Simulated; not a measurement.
## Simulated STM of Fe(100)-c(2x2)-Co surface alloy

Wanted: filled- and empty-state images of Fe(100)-c(2x2)-Co surface alloy.

Method: plane-wave DFT, PBE-D3(BJ), built-in PAW, in the first sound run; inputs show where later runs differ.

## 1. The structure

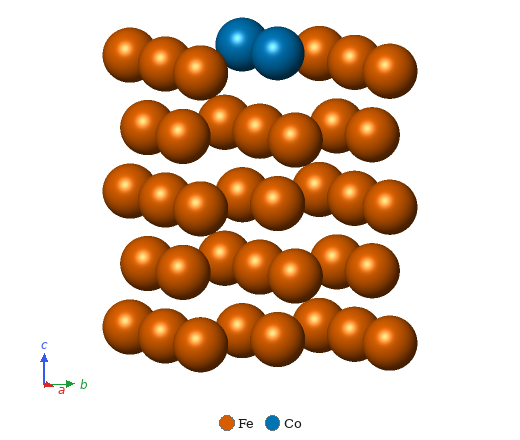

The starting structure, seen from the side, with the c axis up (iron orange, cobalt blue). 2×1×1 cells are drawn. Some periodic images of atoms are drawn too.

The cell holds 10 atoms: 9 Fe and 1 Co. Its edges and angles: a = 4.059 Å, b = 4.059 Å, c = 23.040 Å, α = 90.0°, β = 90.0°, γ = 90.0°. Vacuum lies along c.

## 2. Relaxation

The structure is relaxed first, because levels and dipoles at a surface follow the positions of the outer atoms.

The input, input.yaml:

```yaml
crystal:
  lattice:
    - [4.058792924, 0.0, 0.0]
    - [0.0, 4.058792924, 0.0]
    - [0.0, 0.0, 23.04]
  atoms:
    - { symbol: Fe, position: [0.0, 0.0, 0.3689236111], spin: 2.5 }
    - { symbol: Fe, position: [0.5, 0.5, 0.3689236111], spin: 2.5 }
    - { symbol: Fe, position: [0.0, 0.5, 0.4312065972], spin: 2.5 }
    - { symbol: Fe, position: [0.5, 0.0, 0.4312065972], spin: 2.5 }
    - { symbol: Fe, position: [0.0, 0.0, 0.4934895833], spin: 2.5 }
    - { symbol: Fe, position: [0.5, 0.5, 0.4934895833], spin: 2.5 }
    - { symbol: Fe, position: [0.0, 0.5, 0.5557725694], spin: 2.5 }
    - { symbol: Fe, position: [0.5, 0.0, 0.5557725694], spin: 2.5 }
    - { symbol: Fe, position: [0.0, 0.0, 0.6180555556], spin: 2.5 }
    - { symbol: Co, position: [0.5, 0.5, 0.6310763889], spin: 2.0 }
magnetization:
  spin_polarized: true
kpoints:
  mp_grid: { grid: [7, 7, 1] }
hamiltonian:
  xc: pbe
  dispersion: d3bj
scf:
  occupations: { method: fermi_dirac, width: 0.1 }
  convergence: { dr2_threshold: 1.0e-08 }
efield:
  axis: 3
  dipole_correction: true
  ramp_position: 0.97
  ramp_width: 0.06
relax:
  f_tol: 0.015
  max_steps: 90
  constraints: [{ sites: [0, 1, 2, 3] }]
output:
  write_potential: true
  write_density: true
  volumetric_format: npy
```

Started as:

```sh
dft run input.yaml --threads 4 --pin off --max-ram 6144MiB --backend cpu --events-out ev --progress --plain --runs-dir out
```

Numbers of over 12 decimals in the logs are rounded to 6 here.

What it wrote:

```text
Engine: dft, x86_64-unknown-linux-gnu
Pseudopotentials: kind: paw
Pseudopotential: Fe, paw, valence charge 16, recommended cutoff 420 eV (normal), Fe.paw
Pseudopotential: Co, paw, valence charge 17, recommended cutoff 420 eV (normal), Co.paw
Functional definition: PBE
  parameter kappa = 0.804
  parameter beta = 0.066725
  exchange = pbe_x(kappa = kappa, mu = beta*pi^2/3)
  correlation = pbe_c(beta = beta)
Crystal: 10 atoms, lattice volume = 379.556 Å³
Basis set: ecut = 420 eV, 7453 PW (Γ), exchange–correlation on 60×60×320 points (8 copies of the dense FFT grid, shifted against one another)
Bands: 112, of which v1, the nominal top of the filled ones, is band 81 counted from 1 (80 counted from 0)
Symmetry: 8 space group operations
k-points: 10 of 49
Non-local potential: Fe, projectors of the file, l = 0: 3, l = 1: 2, l = 2: 3, l = 3: 1
Non-local potential: Co, projectors of the file, l = 0: 3, l = 1: 2, l = 2: 3, l = 3: 1
PAW form: soft (Blöchl's): semilocal exchange-correlation on the pseudo side does not see the compensation charge
PAW one-centre angular grid: Fe, 590 points (default); XC on 64 Gauss nodes
PAW one-centre angular grid: Co, 590 points (default); XC on 64 Gauss nodes
Initial density: superposition of atomic densities (neutral atoms: chi_scale 0, normalization atom)
Starting moments: Σ|m| = 24.5 μB on 10 of 10 sites
Initial wavefunctions: pseudopotential atomic-orbital guess
Functional: x = pbe(κ = 0.804, μ = 0.219515), c = pbe(β = 0.066725)
SCF iter   1: F=—  HF=-45445.684950 eV  |F-HF|=—  |Δ(HF+E_count)|=         —  Δρ=4.35e-2 (↑1.82e-2 ↓4.35e-2)  dr2=2.75e1  dr2_m=2.31e0  M=24.763 μB ∫|m|=25.069 μB  β_m=1.00  ethr=3.10e-3  p=0.000 e·Å  D=9.26e-7 V/Å  ΔV_dip=-0.00 eV  dr2_dipole=1.19e-1  V_vac-E_F(+/−)=7.26/7.26 eV  ⟨swp⟩=9.3  Hψ=11140  notcnv=0  defer=86
Mixer restart at iter 1: flushing history
efield: sawtooth ramp at fractional position 0.9700 (set: `efield.ramp_position`, or a place that a band, a saddle search or an elastic batch's reference lends), width 0.0600; the density the first Hamiltonian is built on has a dipole p = 0.000 e·Å; the dipole correction subtracts the counter field D = 9.26e-7 V/Å, which shifts the + side's vacuum level by -0.00 eV against the − side's; the planar-averaged density in the ramp window peaks in size at 9.7e-6 e/Å³
preconditioner: auto → LDOS  [metal: Δε(μ)=0.018 eV  Ē_g=6.260 eV  σ=0.100 eV  W_gap=0.04  n_scr=96 (ndim 8)  ℏωp=17.2 eV  f_vac=0.596  D(μ)=14.33/eV (n_scr^D=122)]
spin=Collinear: LDOS preconditioning applied to the charge; magnetization (m = ρ↑ − ρ↓) channel mixes plain (no charge-response kernel on spin).
SCF iter   2: F=—  HF=-45442.508478 eV  |F-HF|=—  |Δ(HF+E_count)|=    3.18e0  Δρ=1.40e-2 (↑1.40e-2 ↓9.99e-3)  dr2=5.09e0  dr2_m=2.30e-1  M=25.085 μB ∫|m|=25.891 μB  β_m=0.35  ethr=3.10e-3  p=-0.006 e·Å  D=-3.09e-3 V/Å  ΔV_dip=0.07 eV  dr2_dipole=3.24e-2  V_vac-E_F(+/−)=5.70/5.63 eV  ⟨swp⟩=2.9  Hψ=3882  notcnv=0  defer=190
density mixer auto → msr1: a metal under ldos (density of states about μ 2.90 of a free-electron gas's, 96 screened modes)
SCF iter   3: F=—  HF=-45445.244255 eV  |F-HF|=—  |Δ(HF+E_count)|=    2.74e0  Δρ=8.26e-3 (↑8.26e-3 ↓5.13e-3)  dr2=4.18e-1  dr2_m=1.00e-1  M=25.089 μB ∫|m|=26.108 μB  β_m=0.45  ethr=3.10e-3  p=-0.011 e·Å  D=-5.26e-3 V/Å  ΔV_dip=0.12 eV  dr2_dipole=1.38e-4  V_vac-E_F(+/−)=4.67/4.55 eV  ⟨swp⟩=2.5  Hψ=3066  notcnv=0  defer=176
SCF iter   4: F=—  HF=-45447.048608 eV  |F-HF|=—  |Δ(HF+E_count)|=    1.80e0  Δρ=5.15e-3 (↑5.15e-3 ↓4.72e-3)  dr2=7.08e-2  dr2_m=6.55e-2  M=25.263 μB ∫|m|=26.367 μB  β_m=0.66  ethr=2.59e-4  p=-0.012 e·Å  D=-5.61e-3 V/Å  ΔV_dip=0.13 eV  dr2_dipole=3.47e-3  V_vac-E_F(+/−)=4.16/4.03 eV  ⟨swp⟩=2.5  Hψ=3599  notcnv=0  defer=176
SCF iter   5: F=—  HF=-45447.646828 eV  |F-HF|=—  |Δ(HF+E_count)|=         —  Δρ=4.51e-3 (↑4.46e-3 ↓4.51e-3)  dr2=4.81e-2  dr2_m=6.44e-2  M=25.678 μB ∫|m|=26.824 μB  β_m=0.66  ethr=4.40e-5  p=-0.011 e·Å  D=-5.18e-3 V/Å  ΔV_dip=0.12 eV  dr2_dipole=8.04e-3  V_vac-E_F(+/−)=4.02/3.90 eV  ⟨swp⟩=2.5  Hψ=4609  notcnv=0  defer=169
SCF iter   6: F=—  HF=-45447.655701 eV  |F-HF|=—  |Δ(HF+E_count)|=   8.87e-3  Δρ=1.62e-3 (↑1.62e-3 ↓1.40e-3)  dr2=4.40e-3  dr2_m=6.74e-3  M=25.659 μB ∫|m|=26.848 μB  β_m=0.77  ethr=2.99e-5  p=-0.013 e·Å  D=-6.02e-3 V/Å  ΔV_dip=0.14 eV  dr2_dipole=3.86e-4  V_vac-E_F(+/−)=3.95/3.81 eV  ⟨swp⟩=2.0  Hψ=3472  notcnv=0  defer=167
SCF iter   7: F=—  HF=-45447.660303 eV  |F-HF|=—  |Δ(HF+E_count)|=   4.60e-3  Δρ=1.20e-3 (↑1.20e-3 ↓7.81e-4)  dr2=8.77e-3  dr2_m=1.41e-3  M=25.690 μB ∫|m|=26.892 μB  β_m=0.66  ethr=2.73e-6  p=-0.011 e·Å  D=-5.35e-3 V/Å  ΔV_dip=0.12 eV  dr2_dipole=7.74e-4  V_vac-E_F(+/−)=3.94/3.81 eV  ⟨swp⟩=3.1  Hψ=4899  notcnv=0  defer=167
SCF iter   8: F=—  HF=-45447.658442 eV  |F-HF|=—  |Δ(HF+E_count)|=   1.86e-3  Δρ=4.15e-4 (↑4.15e-4 ↓3.52e-4)  dr2=8.24e-4  dr2_m=2.80e-4  M=25.686 μB ∫|m|=26.891 μB  β_m=0.60  ethr=2.73e-6  p=-0.011 e·Å  D=-5.44e-3 V/Å  ΔV_dip=0.13 eV  dr2_dipole=6.33e-5  V_vac-E_F(+/−)=3.94/3.82 eV  ⟨swp⟩=2.1  Hψ=4151  notcnv=0  defer=167
SCF iter   9: F=—  HF=-45447.658371 eV  |F-HF|=—  |Δ(HF+E_count)|=   7.16e-5  Δρ=1.27e-4 (↑1.27e-4 ↓1.12e-4)  dr2=1.18e-4  dr2_m=1.69e-5  M=25.688 μB ∫|m|=26.895 μB  β_m=0.69  ethr=5.12e-7  p=-0.011 e·Å  D=-5.16e-3 V/Å  ΔV_dip=0.12 eV  dr2_dipole=1.16e-5  V_vac-E_F(+/−)=3.94/3.82 eV  ⟨swp⟩=3.1  Hψ=4088  notcnv=0  defer=167
SCF iter  10: F=—  HF=-45447.658444 eV  |F-HF|=—  |Δ(HF+E_count)|=   7.32e-5  Δρ=6.68e-5 (↑5.97e-5 ↓6.68e-5)  dr2=2.88e-5  dr2_m=4.96e-6  M=25.690 μB ∫|m|=26.897 μB  β_m=0.76  ethr=7.31e-8  p=-0.011 e·Å  D=-5.03e-3 V/Å  ΔV_dip=0.12 eV  dr2_dipole=4.00e-7  V_vac-E_F(+/−)=3.94/3.82 eV  ⟨swp⟩=2.0  Hψ=3021  notcnv=0  defer=167
SCF iter  11: F=—  HF=-45447.658477 eV  |F-HF|=—  |Δ(HF+E_count)|=   3.28e-5  Δρ=9.73e-5 (↑9.73e-5 ↓4.87e-5)  dr2=4.73e-5  dr2_m=3.85e-6  M=25.693 μB ∫|m|=26.900 μB  β_m=0.56  ethr=1.79e-8  p=-0.010 e·Å  D=-4.90e-3 V/Å  ΔV_dip=0.11 eV  dr2_dipole=3.18e-7  V_vac-E_F(+/−)=3.94/3.83 eV  ⟨swp⟩=2.5  Hψ=3988  notcnv=0  defer=167
SCF iter  12: F=—  HF=-45447.658463 eV  |F-HF|=—  |Δ(HF+E_count)|=   1.39e-5  Δρ=2.01e-5 (↑1.26e-5 ↓2.01e-5)  dr2=1.00e-6  dr2_m=6.68e-7  M=25.691 μB ∫|m|=26.898 μB  β_m=0.78  ethr=1.79e-8  p=-0.010 e·Å  D=-4.90e-3 V/Å  ΔV_dip=0.11 eV  dr2_dipole=2.10e-7  V_vac-E_F(+/−)=3.94/3.83 eV  ⟨swp⟩=3.0  Hψ=4734  notcnv=0  defer=167
[...]
density mixer auto → msr1: a metal under ldos (density of states about μ 2.53 of a free-electron gas's, 96 screened modes)
SCF iter   3: F=—  HF=-45448.317010 eV  |F-HF|=—  |Δ(HF+E_count)|=   4.93e-8  Δρ=4.87e-6 (↑4.87e-6 ↓2.53e-6)  dr2=5.80e-8  dr2_m=1.22e-8  M=25.498 μB ∫|m|=26.686 μB  β_m=0.56  ethr=1.40e-10  p=-0.013 e·Å  D=-6.03e-3 V/Å  ΔV_dip=0.14 eV  dr2_dipole=6.81e-10  V_vac-E_F(+/−)=3.95/3.81 eV  ⟨swp⟩=2.0  Hψ=2871  notcnv=0  defer=174
SCF iter   4: F=—  HF=-45448.317010 eV  |F-HF|=—  |Δ(HF+E_count)|=   3.76e-8  Δρ=1.08e-6 (↑5.51e-7 ↓1.08e-6)  dr2=1.21e-8  dr2_m=9.56e-10  M=25.498 μB ∫|m|=26.686 μB  β_m=0.60  ethr=3.60e-11  p=-0.013 e·Å  D=-6.03e-3 V/Å  ΔV_dip=0.14 eV  dr2_dipole=3.48e-9  V_vac-E_F(+/−)=3.95/3.81 eV  ⟨swp⟩=2.0  Hψ=3785  notcnv=0  defer=174
SCF iter   5: F=—  HF=-45448.317010 eV  |F-HF|=—  |Δ(HF+E_count)|=   9.17e-9  Δρ=5.98e-7 (↑5.98e-7 ↓5.32e-7)  dr2=6.36e-10  dr2_m=7.86e-10  M=25.498 μB ∫|m|=26.686 μB  β_m=0.80  ethr=7.54e-12  p=-0.013 e·Å  D=-6.03e-3 V/Å  ΔV_dip=0.14 eV  dr2_dipole=7.93e-11  V_vac-E_F(+/−)=3.95/3.81 eV  ⟨swp⟩=2.0  Hψ=3108  notcnv=0  defer=174
SCF iter   6: F=—  HF=-45448.317010 eV  |F-HF|=—  |Δ(HF+E_count)|=   6.12e-9  Δρ=9.03e-7 (↑4.06e-7 ↓9.03e-7)  dr2=1.30e-8  dr2_m=2.80e-10  M=25.498 μB ∫|m|=26.686 μB  β_m=0.72  ethr=1.00e-12  p=-0.013 e·Å  D=-6.03e-3 V/Å  ΔV_dip=0.14 eV  dr2_dipole=3.24e-9  V_vac-E_F(+/−)=3.95/3.81 eV  ⟨swp⟩=2.8  Hψ=3953  notcnv=0  defer=174
SCF iter   7: F=-45448.317010 eV  HF=-45448.317010 eV  |F-HF|=1.51e-9  |Δ(HF+E_count)|=  1.75e-10  Δρ=2.49e-7 (↑2.49e-7 ↓2.24e-7)  dr2=1.23e-9  dr2_m=4.02e-11  M=25.498 μB ∫|m|=26.686 μB  ethr=1.00e-12  p=-0.013 e·Å  D=-6.03e-3 V/Å  ΔV_dip=0.14 eV  dr2_dipole=2.51e-10  V_vac-E_F(+/−)=3.95/3.81 eV  ⟨swp⟩=6.0  Hψ=11802  notcnv=0
WARN: dispersion: an atom stands within reach of a switch of its C6 between two reference coordination numbers of its element: through that C6 alone, e_disp changes by 0.025 eV or more while the distances to its neighbours run over a stretch of 0.05 Å that contains this geometry (sites counted from 0 in the run's list of atoms or, in a supercell that it derives, in that cell's: here a list of 10) — site 0 (Fe): coordination number 5.333 (about 4.85 to 5.82 with every neighbour 0.05 Å farther or nearer), switch near 5.393 between the references 1.648 (weight 0.97) and 9.138 (weight 0.03), e_disp changing by some 0.15 eV; [rest of the remark cut]
SCF 15 converged in 7 iterations: F = -45448.317010 eV  dr2 = 1.23e-9
relax step  15: F+E_penalty+E_count = -45448.31701006 eV  Δ(F+E_penalty+E_count) = -6.294e-6 eV  max|allowed force component| = 1.720e-3 eV/Å  Δτ_max = 0.0005 Å  (7 SCF iters, accepted)
NSCF: frozen V_eff on 10 k-points
the band table was solved once a step of the walk had ended and its energy, with any forces and stress, was formed, with the checks that follow a solve (11781 applications of the Hamiltonian). They found nothing against the state; the energy, forces and stress were not computed again (output.eigenvalues in the input reference)
WARN: The output density's exchange-correlation potential varies sharply where the density is thin. Do not read a vacuum level from v_tot or v_xc, or from such a field of the output density. On a cell that repeats whose density bears no net charge and no dipole along the vacuum's axis use v_es (v_loc + v_h of the components); under efield.dipole_correction with no amplitude use v_es + v_field, which holds any externa [...]
dispersion: the relaxed geometry stands within reach of a switch of an atom's C6, across which e_disp changes (each atom's share, over what another start of this relaxation can change, on this fixed cell, each atom moved by 0.025 Å at the most, and none along a coordinate that relax.constraints holds: site 1 (Fe), some 0.04 eV, crossed with nearer neighbours; site 8 (Fe), some 0.15 eV, crossed with nearer neighbours; site 9 (Co), some 0.05 eV, crossed with nearer neighbours; some 0.23 eV in sum): a start on the other side of the switch can end at another minimum, lower or higher, and the walk did not compare the two: [rest of the remark cut]
SCF converged after 7 iterations
Magnetization: 25.4981 μB (93.2491 up, 67.7509 down)
Absolute magnetization: 26.6875 μB (∫|ρ↑−ρ↓|, with the PAW one-centre terms)
Spin contamination: 0.4654 ħ² per cell (⟨S²⟩ above its minimum at these occupations)
Per-site moments (μB) at R_I (Å): [(2.959405, 1.025266), (2.963516, 1.025266), (2.403406, 1.025266), (2.403406, 1.025266), (2.529848, 1.022813), (2.507175, 1.025912), (2.405366, 0.994482), (2.405366, 0.994482), (2.915710, 1.012281), (1.895039, 0.994482)]
Free energy (F): -45448.317010 eV
Harris-Foulkes:  -45448.317010 eV  (|F-HF|=1.51e-9)
Internal energy: -45447.955204 eV  (E = F + TS)
E sigma→0 (E₀):  -45448.136107 eV
Entropy (-TS):   -0.361807 eV (-36.181 meV/atom)
Fermi energy:    2.972188 eV
Dipole field:    D = -0.006045 V/Å  (p = -0.012679 e·Å, saw-weighted, corrected)
Work function:   Φ+ = 3.9495 eV   Φ− = 3.8102 eV
Levels:          The Fermi level and band energies are counted from a zero that moves with the ramp; work functions are not
--- Per-component energies (eV) ---
  E_band       = -4660.125094
  E_kinetic    = 3581.926049
  E_local      = -285230.702805  (includes V_loc(G=0)·N_el)
  E_nonlocal   = 2453.296883
  E_hartree    = 139648.365330
  E_xc         = -1204.507121
  E_vxc        = -1550.202614  (∫ρ·V_xc dr)
  E_paw        = -13831.830830  (= ΣΔE_a)
  E_vpaw       = -3211.047266  (= ΣTr[D̂ρ^β])
  E_aug_tail   = 0.007335  (compensation charges beyond the density's cutoff)
  E_efield     = 0.000038  (sawtooth field / dipole correction)
  E_vefield    = -0.131864  (∫n·V_field dr)
  E_ewald      = 109138.333861
  E_disp       = -2.843944  (pairwise vdW)
  E_smearing   = -0.361807  (= −TS)
  E_closure    = 0.000000  (closes the sum)
  Σ components = -45448.317010   (vs F -45448.317010, Δ=0.00e0)
--- Forces (eV/Å), atoms counted from 1 ---
  atom   1  Fe     0.00000000     0.00000000    -0.14429060
  atom   2  Fe     0.00000000     0.00000000    -1.20588594
  atom   3  Fe    -0.00000000     0.00000000     0.67436420
  atom   4  Fe     0.00000000     0.00000000     0.67436420
  atom   5  Fe    -0.00000000     0.00000000     0.00128241
  atom   6  Fe     0.00000000     0.00000000     0.00171964
  atom   7  Fe     0.00000000     0.00000000    -0.00091100
  atom   8  Fe     0.00000000     0.00000000    -0.00091100
  atom   9  Fe    -0.00000000     0.00000000    -0.00003917
  atom  10  Co    -0.00000000     0.00000000     0.00033640
  max |Σ_I F_I| component: 2.91e-5 eV/Å
--- Band table (eV; the first three rows and the last of 20) ---
  k-point 0 ↑: bands = [... 77 lower, 1.6061, 1.6061, 1.6319, 1.8397, 1.8415, 1.9207, 1.9325, 1.9475, ... 27 higher]
  k-point 1 ↑: bands = [... 77 lower, 1.5311, 1.6440, 1.7935, 1.8105, 1.8297, 1.8610, 1.8744, 1.9016, ... 27 higher]
  k-point 2 ↑: bands = [... 77 lower, 1.5010, 1.6183, 1.7063, 1.7339, 1.7790, 1.8120, 1.8432, 1.8454, ... 27 higher]
  k-point 9 ↓: bands = [... 77 lower, 4.0498, 4.1608, 4.2444, 4.2616, 4.2787, 4.3400, 4.4236, 4.5931, ... 27 higher]
--- Relaxed structure (15 steps of the walk, 12 accepted, 0 SCFs on fresh bases) ---
  F+E_penalty+E_count = -45448.31701006 eV   max|allowed force component| = 1.720e-3 eV/Å
  atoms:
    - { symbol: Fe, position: [0.0, 0.0, 0.3689236111] }
    - { symbol: Fe, position: [0.5, 0.5, 0.3689236111] }
    - { symbol: Fe, position: [0.0, 0.5, 0.4312065972] }
    - { symbol: Fe, position: [0.5, 0.0, 0.4312065972] }
    - { symbol: Fe, position: [0, 0.0, 0.495049] }
    - { symbol: Fe, position: [0.5, 0.5, 0.494484] }
    - { symbol: Fe, position: [0, 0.5, 0.556884] }
    - { symbol: Fe, position: [0.5, 0.0, 0.556884] }
    - { symbol: Fe, position: [0, 0.0, 0.616770] }
    - { symbol: Co, position: [0.5, 0.5, 0.613372] }
```

The job ended after 6.9 min (4 threads of AMD EPYC 7R43, shared host; peak memory 1.5 GiB).

The steps of the relaxation:

```
step  energy less that of the first step (eV)  largest force component (eV/Å)
   1                                   0.0000                          2.6666
   2                                  -0.3667                          1.1351
   3                                  -0.5115                          1.1829
   4                                  -0.6190                          0.3385
   5                                  -0.6021                          1.3002
   6                                  -0.6240                          0.2062
   7                                  -0.6074                          1.3019
   8                                  -0.6255                          0.0949
   9                                  -0.6555                          0.4125
  10                                  -0.6479                          1.1406
  11                                  -0.6582                          0.0974
  12                                  -0.6584                          0.1104
  13                                  -0.6585                          0.0291
  14                                  -0.6585                          0.0173
  15                                  -0.6585                          0.0017
```

Relaxation steps 5, 7, 10 were tried and not accepted.

The run keeps the 8 symmetry operations that it works with, so distortions that break them were not tested.

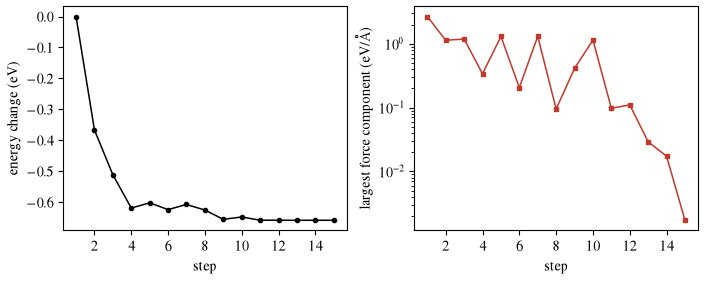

Energy and largest force along the relaxation.

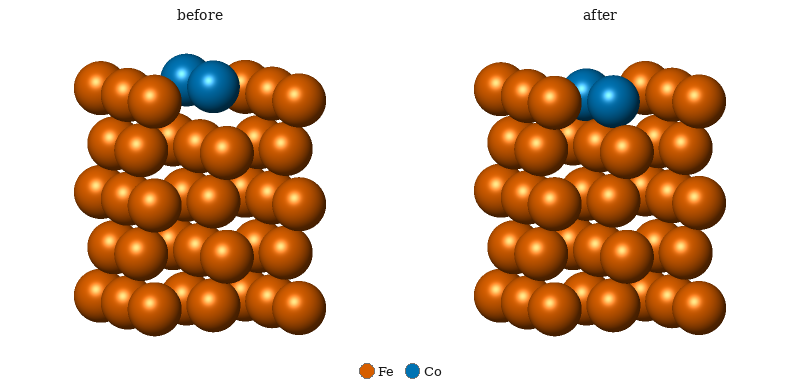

Before and after, at one scale.

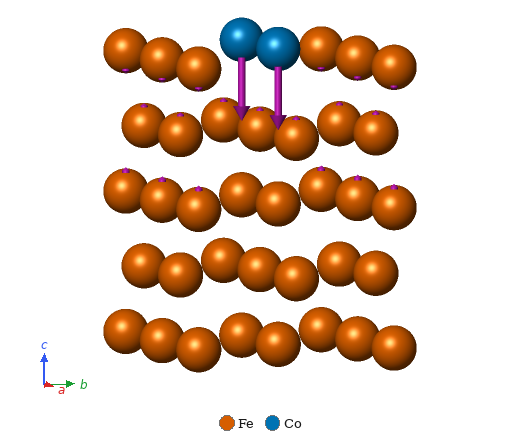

Displacements in the relaxation, exaggerated; the longest in the cell stands for 0.41 Å. 2×1×1 cells are drawn. Some periodic images of atoms are drawn too.

The atoms that moved most (Å):

```
atom     dx     dy      dz  length
Co10  0.000  0.000  -0.408   0.408
 Fe5  0.000  0.000   0.036   0.036
 Fe9  0.000  0.000  -0.030   0.030
 Fe7  0.000  0.000   0.026   0.026
 Fe8  0.000  0.000   0.026   0.026
 Fe6  0.000  0.000   0.023   0.023
```

This step gave:

```yaml
energy_at_zero_smearing: -45448.1361 eV
total_moment: 25.50 μB
work_function_upper_face: 3.949 eV
work_function_lower_face: 3.810 eV
dipole_along_the_normal: -0.01268 e·Å
step_between_the_vacuum_levels: 0.1393 eV
```

Site moment by atom:

```
atom  site moment (μB)
 Fe1              2.96
 Fe2              2.96
 Fe3              2.40
 Fe4              2.40
 Fe5              2.53
 Fe6              2.51
 Fe7              2.41
 Fe8              2.41
 Fe9              2.92
Co10              1.90
```

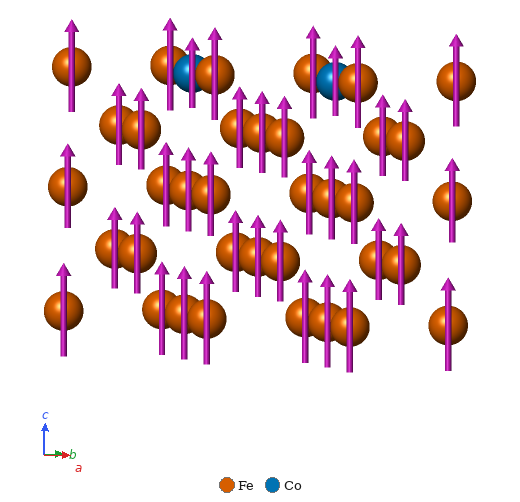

Site moment as arrows, the longest 2.96 μB. Up and down stand for the sign. Arrows give size and sign along the axis of quantisation, drawn up and down the page. 2×1×1 cells are drawn. Some periodic images of atoms are drawn too.

The relaxation took 15 steps and lowered the energy by 0.66 eV; the largest force on the free atoms ends at 0.0017 eV/Å.

The work function of the upper face is 3.95 eV.

(Continued in part 2 of 3.)

[Logs are printed without paths, hosts, clocks, repeated set-up lines and the standing remarks that a program may print on its own settings, such as how far it seeks lower states.]

[Hosts, paths, dates, database ids (printed as entryN), source tags and the programs' standing remarks are cut or masked in the printed files.]
